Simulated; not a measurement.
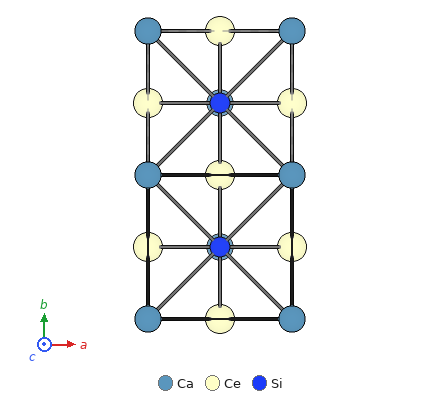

CaCe$_{2}$Si$_{2}$ (I4/mmm, No. 139): the geometry relaxed (final pressure about 9.4 GPa) with the program, DFT, PAW plane waves, r2scan; the starting structure was generated, so it need not be a known form of this composition.

```
Ca Ce Si
1.0
     4.66701    0.00000    0.00000
     0.00000    4.66701    0.00000
     0.00000    0.00000   10.82488
Ca Ce Si
2 4 4
Direct
  0.00000 0.00000 0.00000
  0.50000 0.50000 0.50000
  0.50000 0.00000 0.75000
  0.00000 0.50000 0.75000
  0.00000 0.50000 0.25000
  0.50000 0.00000 0.25000
  0.50000 0.50000 0.89745
  0.00000 0.00000 0.60255
  0.00000 0.00000 0.39745
  0.50000 0.50000 0.10255
```

Q: What will a projected-potential map along [001] show? Computed as the sum of neutral-atom potentials (tabulated electron scattering factors, B = 0.5 Å²) projected along the beam and smoothed by 0.25 Å; brighter is more positive. The display is stretched by a gamma of 0.6; percentages refer to the linear signal.

A: The columns repeat on a square net with a repeat of 3.30 Å (plane group p4mm). The brightest columns hold 2 Ce per repeat; in falling brightness follow 1 Ca + 2 Si (about 55 %). Brightness is counted from the darkest point of the image. The closest visible columns (Ca + 2 Si and Ce) are 2.33 Å apart in projection. Along the beam the structure repeats every 10.82 Å (by the cell; the image doesn't show it).

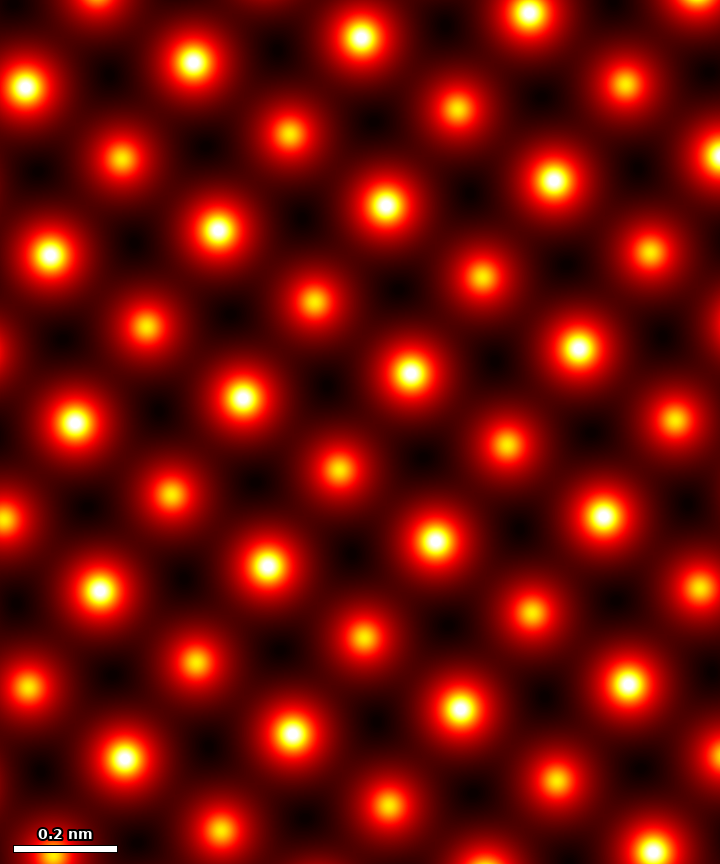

The simulated image.

Q: What mean inner potential do neutral atoms give for this crystal?

A: About 23 V (the sum of the forward scattering factors over the cell volume; bonding usually lowers the true value).

The run behind this (5 atoms in its input) took 58 s of wall time on 2 threads of Intel Xeon Platinum 8488C (Sapphire Rapids), with a peak memory of 0.87 GiB. The command was `dft run input.yaml --threads 2 --pin off --max-ram 2560MiB --backend cpu --events-out ev --progress --plain --runs-dir out`. The host was shared with other jobs. The program was a development build.
